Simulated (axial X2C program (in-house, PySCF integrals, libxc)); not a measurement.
**FrS: relativistic diatomic calculation**

System: FrS. The reference is closed-shell FrS⁻; the roots are the vertical energies to take an electron from it, which leaves states of FrS. The distance is the PBE0 minimum at charge −1.
Method: EOM-IP-CCSD, two-component X2C with atomic mean-field Coulomb and Gaunt terms, Fr dyall-acv3z, S dyall-av3z (cores contracted) (axial X2C program (in-house, PySCF integrals, libxc)).

**The input**
```
{"zs": [87, 16], "q": 0, "bas": ["dyall-acv3z", "dyall-av3z"], "r0": 3.12, "eom": "ip", "rq": -1, "thr": -2.0, "nmax": 95, "grid": [1, 0.96, 1.045, 0.92, 1.09, 1.15]}
```

The line is the task of a batch: nuclear charges, charge, bases, a first guess of the distance and further settings. This report covers the levels named above. The log is that of the reference distance 2.892 Å.

Hardware: 1 thread of Intel Xeon (Granite Rapids), 192 GiB of memory available, shared host.

The run was one of a batch that the task file lists, launched with:
```bash
python <driver script> task.json out
```

**The program's output**
```
two-component X2C + atomic mean field  HF
basis functions 252  fitting functions 1284  grid points 5086
iter        total energy     max residual
   1     -24672.529362768     1.23e+00
   2     -24672.565541513     1.11e-02
   3     -24672.566484850     3.86e-02
   4     -24672.566924085     1.12e-02
   5     -24672.567081398     5.84e-03
   6     -24672.567154503     5.93e-03
   7     -24672.567165423     1.07e-03
   8     -24672.567167328     4.80e-04
   9     -24672.567167548     2.01e-04
  10     -24672.567167592     1.23e-05
  11     -24672.567167602     4.24e-05
  12     -24672.567167605     1.88e-05
  13     -24672.567167607     3.31e-06
  14     -24672.567167607     6.10e-06
  15     -24672.567167607     2.20e-06
  16     -24672.567167607     1.71e-07
converged
one-electron -34123.80286302  Coulomb 9679.25968693  exact exchange -457.69810490  xc functional 0.00000000  nuclear repulsion 254.70770318  atomic mean-field constant -25.03358980
correlated 16  virtual 312  natural virtual 88  E(MP2) -0.368250673  MP2 remainder -0.027511385
iter   CCSD correlation   residual
   1     -0.346917630   2.07e-01
   2     -0.354424417   1.49e-01
   3     -0.358780001   3.40e-02
   4     -0.359184541   1.77e-02
   5     -0.359119665   9.16e-03
   6     -0.359188654   3.93e-03
   7     -0.359197489   1.22e-03
   8     -0.359199586   3.57e-04
   9     -0.359203702   1.18e-04
  10     -0.359202107   4.69e-05
  11     -0.359201388   2.20e-05
  12     -0.359201132   1.41e-05
  13     -0.359201070   7.38e-06
  14     -0.359201224   3.58e-06
  15     -0.359201214   1.47e-06
(T) -0.019152518276006888  T1 0.0393  D1 0.1071  max T2 0.101
EOM-IP-CCSD roots
2*Omega      energy/Eh   energy/eV  one-particle weight
    1       0.03150563      0.8573      0.906
    1       0.03807837      1.0362      0.905
    1       0.35134949      9.5607      0.740
    1       0.35784805      9.7375      0.010
    3       0.03587973      0.9763      0.906
    3       0.35681395      9.7094      0.000
    3       0.38645465     10.5160      0.003
    5       0.35608414      9.6895      0.000
```

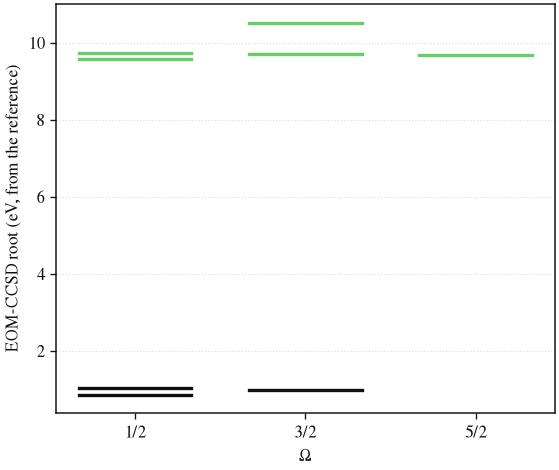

**Figure 1.** EOM-CCSD roots by Ω at 2.89 Å; roots whose one-particle weight is under 0.8 have the second colour. The lowest has Ω = 1/2 and lies at 0.857 eV, with one-particle weight 0.91. 5 of the 8 roots are less well described at this level.

**Summary**

```tsv
quantity	value
outcome	converged
HF energy of the reference FrS⁻	−24672.56717 hartree
MP2 energy of the reference FrS⁻	−24672.93542 hartree
CCSD energy of the reference FrS⁻ (with the MP2 share of the virtual spinors left out of the coupled-cluster step)	−24672.95388 hartree
CCSD(T) energy of the reference FrS⁻	−24672.97303 hartree
T1 diagnostic (spinor form; for a closed shell √2 times the usual value)	0.039
wall time	11 s
peak memory	1 GiB
```
